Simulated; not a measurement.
# The potential across three layers of 1T-BiSBr

Three layers of 1T-BiSBr between vacuum on both sides (r²SCAN-D4, 18 × 18 k-points in the plane). The curve is the electrostatic potential energy of an electron, averaged over planes parallel to the surface; zero is the valence edge.

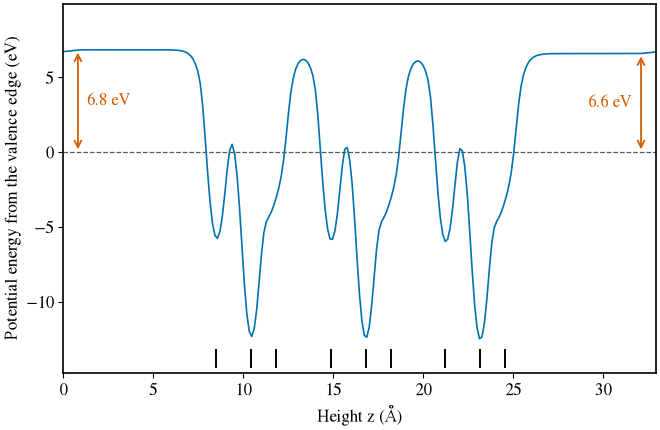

Away from the layers the potential is flat, and its height above the valence edge is the ionisation energy: 6.6 eV on the upper face and 6.8 eV on the lower one. The difference of 0.2 eV is the step that the slab's dipole makes between its two sides. The ticks at the foot mark the nine atomic layers, 16.1 Å from the first to the last. Near the atoms the curve depends on how their cores are smoothed; only its flat parts count here. The sheet is a model: the run doesn't tell whether it can be made.

Values given without a source come from calculations.

Measured cost: 3.3 min on 4 threads of Arm Neoverse N1, shared host (SCF and DOS, r2SCAN-D4, BiSBr, 9 atoms, k-mesh 18×18×1, cutoff 500 eV).
